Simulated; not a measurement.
# Y on Ti(0001): the work function

The potential energy of an electron, averaged over planes parallel to the surface, for a clean slab of Ti(0001) and one with Y on its upper face (PBE). Zero is each slab's Fermi level.

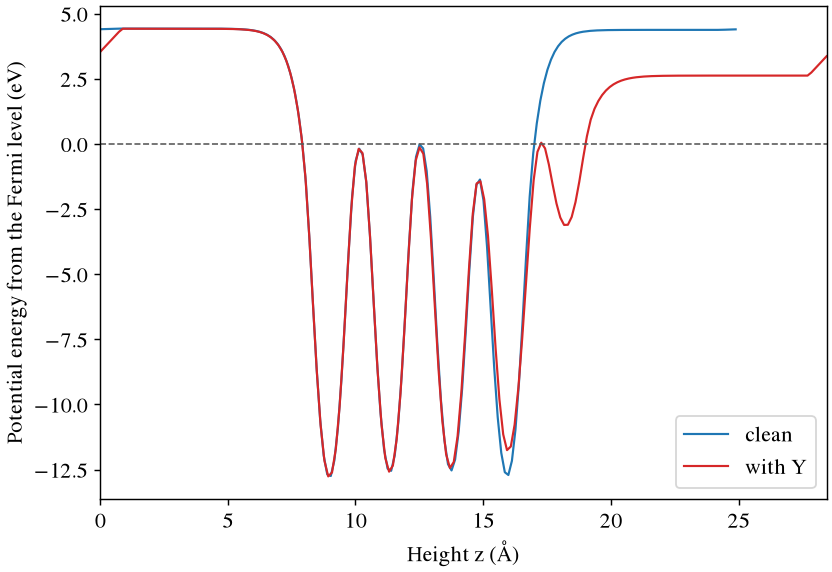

There is one Y atom to 30.1 Å² of surface. Y lowers the work function of the covered face from 4.37 to 2.62 eV; the bare lower face of the same slab stays at 4.42 eV. A drop means that the layer carries a dipole with its positive end outwards, of 0.29 e Å for each adsorbate. The slopes at the cell's edges are the counter-step of the dipole correction.

Unless a measurement is named, the values are calculated.

Run times and hardware (PBE, cutoff 420 eV), all on 4 threads of Arm Neoverse V1, shared host:

| run | formula | atoms | k-mesh | wall time |
| --- | --- | --- | --- | --- |
| relaxation of atoms | Ti | 4 | 12×12×1 | 11 s |
| relaxation of atoms and DOS | YTi16 | 17 | 6×6×1 | 5.7 min |
